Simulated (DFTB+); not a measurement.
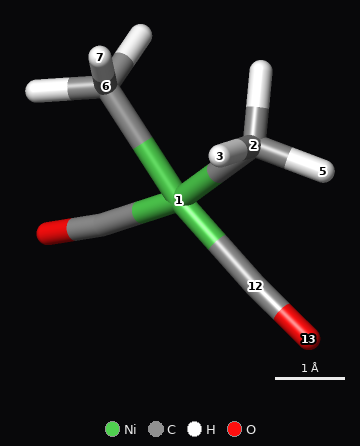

Fig. 1: The input geometry (stick view, seen at a tilt; atoms are numbered from 1 in the order of the input). Sticks mark near contacts.

# C4H6NiO2: energy and gradient calculation

System: C4H6NiO2 (cis-NiMe2(CO)2).
Method: GFN1-xTB, R-SCC, dispersion built in (DFTB+ 25.1).

The geometry comes from this level: GFN1-xTB.

## Input (dftb_in.hsd)
```
Geometry = GenFormat {
  <<< "mol.gen"
}
Hamiltonian = xTB {
  Method = "GFN1-xTB"
  Charge = 0
  Filling = Fermi {
    Temperature [K] = 300
  }
}
Analysis {
  PrintForces = Yes
}
Options {
  WriteResultsTag = Yes
}
ParserOptions {
  ParserVersion = 14
}
```

## File mol.gen
```
13 C
Ni C H O
   1  1     -0.463990     -0.456920      0.019220
   2  2      1.513010     -0.433390      0.052750
   3  3      1.851000     -0.251180      1.075770
   4  3      1.916480      0.374660     -0.558450
   5  3      2.025590     -1.338740     -0.273930
   6  2     -0.417620      1.515410     -0.097770
   7  3      0.416230      1.932640      0.467690
   8  3     -1.304640      2.053580      0.237930
   9  3     -0.267190      1.808300     -1.139670
  10  2     -2.135020     -0.106470     -0.030860
  11  4     -3.215780      0.242790     -0.093040
  12  2     -0.129610     -2.129780      0.124090
  13  4      0.211540     -3.210890      0.216260
```

Launched with:
```bash
dftb+ > dftb.out
```

## Output
```
|  DFTB+ development version (commit: a23bfb2)

Reading input file 'dftb_in.hsd'
Parser version: 14

--------------------------------------------------------------------------------

Processed input in HSD format written to 'dftb_pin.hsd'

Starting initialization...
--------------------------------------------------------------------------------
OpenMP threads:              1
Chosen random seed:          642780379
Current stacksize:           unlimited
Mode:                        Static calculation
Self consistent charges:     Yes
SCC-tolerance:                 0.100000E-04
Max. scc iterations:                    100
Shell resolved Hubbard:      Yes
Spin polarisation:           No
Nr. of up electrons:            22.000000
Nr. of down electrons:          22.000000
Periodic boundaries:         No
Electronic solver:           Relatively robust
Mixer:                       Broyden mixer
Mixing parameter:                  0.200000
Nr. of chrg. vec. in memory:            100
Max. SCC-cycles:                        100
tblite library version:      0.3.0
-> parametrization:          GFN1-xTB
-> repulsion:                Yes
-> dispersion:               Yes
-> halogen bonding:          Yes
-> electrostatics:           Yes
   -> isotropic:             Yes
   -> anisotropic:           No
   -> third-order:           Yes
Electronic temperature:              0.950045E-03 H      0.258520E-01 eV
Initial charges:             Set automatically (system chrg:   0.000E+00)
Included shells:            Ni:  d, s, p
                             C:  s, p
                             H:  s, s2
                             O:  s, p
Extra options:
                             Mulliken analysis
                             Force calculation
Force type                   original

--------------------------------------------------------------------------------

***  Geometry step: 0

 iSCC Total electronic   Diff electronic      SCC error
    1   -0.24967549E+02    0.00000000E+00    0.13099342E+01
    2   -0.25287433E+02   -0.24967549E+02    0.10220743E+01
    3   -0.25304174E+02   -0.31988403E+00    0.66625040E+00
    4   -0.25146617E+02   -0.16740584E-01    0.64269536E+00
    5   -0.25366545E+02    0.15755686E+00    0.24073600E-01
    6   -0.25366723E+02   -0.21992758E+00    0.28985985E-02
    7   -0.25366715E+02   -0.17826484E-03    0.81467184E-02
    8   -0.25366728E+02    0.77359371E-05    0.25807541E-02
    9   -0.25366730E+02   -0.13089185E-04    0.45925546E-03
   10   -0.25366729E+02   -0.13507164E-05    0.12899972E-02
   11   -0.25366730E+02    0.54001780E-06    0.63944972E-05

Total Energy:                      -25.1064733832 H         -683.1819 eV
Extrapolated to 0K:                -25.1064733832 H         -683.1819 eV
Total Mermin free energy:          -25.1064733832 H         -683.1819 eV
Force related energy:              -25.1064733832 H         -683.1819 eV

--------------------------------------------------------------------------------
--------------------------------------------------------------------------------
SCC                                    +       0.02 ( 58.3%)       0.02 ( 68.6%)
--------------------------------------------------------------------------------
Missing                                +       0.01 ( 41.7%)       0.01 ( 31.4%)
Total                                  =       0.03 (100.0%)       0.04 (100.0%)
--------------------------------------------------------------------------------
```

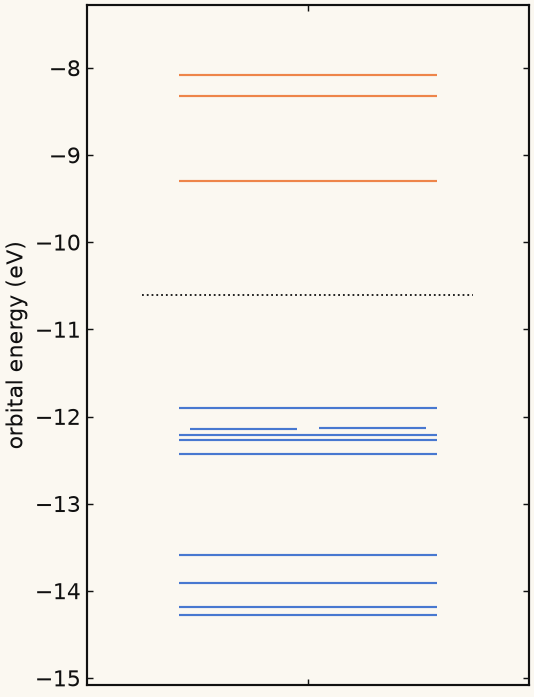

Fig. 2: Orbital energies near the frontier; the dotted line parts filled from empty levels, and levels within 0.02 eV of each other stand side by side. Highest filled −11.90 eV, lowest empty −9.30 eV, 2.60 eV apart.

## Results in brief

- outcome: converged
- Mermin free energy: −25.106473 hartree
- basis functions: 45
- largest force: 0.019 eV/Å
- HOMO: −11.90 eV
- LUMO: −9.30 eV
- dipole moment: 0.52 D
- hardware: 1 thread of AMD EPYC (Zen 3), 32 GiB of memory available, shared host
- peak memory: 0.071 GiB

## Notes

Settings noted for this run: electronic_temperature.

The DFTB+ run behind this (13 atoms in its input) took 0.1 s of wall time on one thread of AMD EPYC 7R43 (Zen 3). The machine was shared, so the time is rough.
